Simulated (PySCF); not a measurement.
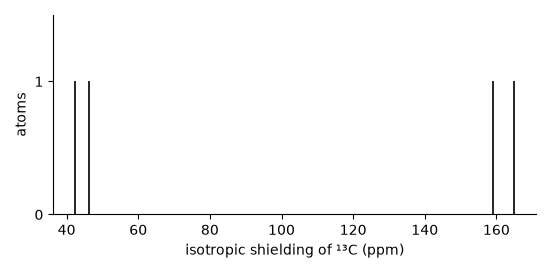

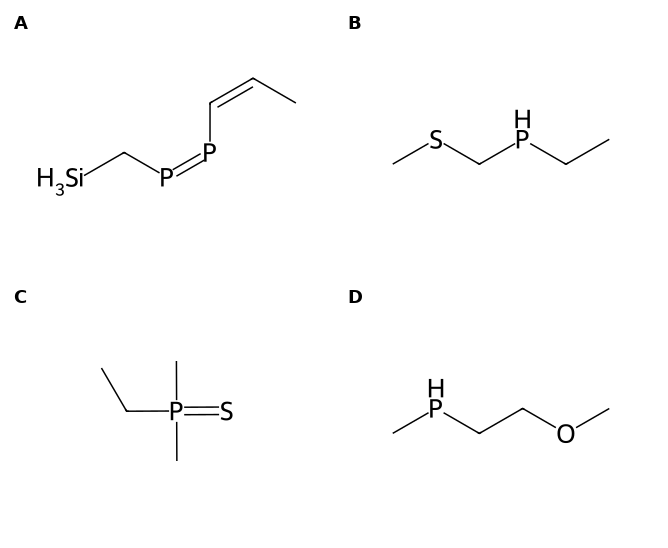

The sticks are computed shieldings of one of the molecules, for one fixed geometry (GFN2-xTB) with near-equal lines merged to their mean. Low shielding means a high chemical shift. Method: GIAO PBE0/pcSseg-1 NMR shielding, non-relativistic, gas phase (PySCF 2.14.0).

### Match the spectrum to a structure.

A, `C/C=C\P=P/C[SiH3]`. Its 4 C atoms give lines at 42.4, 46.3, 159.0, 165.0 ppm.

The geometry is semi-empirical. Around P, Si such bond lengths and angles can be off by a tenth of an ångström or more and by several degrees, and values that hang on the shape move with them.

Cost: 4 timed runs behind this (PBE0/pcSseg-1 NMR shielding; inputs of 17 atoms) needed 58 to 76 s of wall time each, on one thread (processor not recorded).
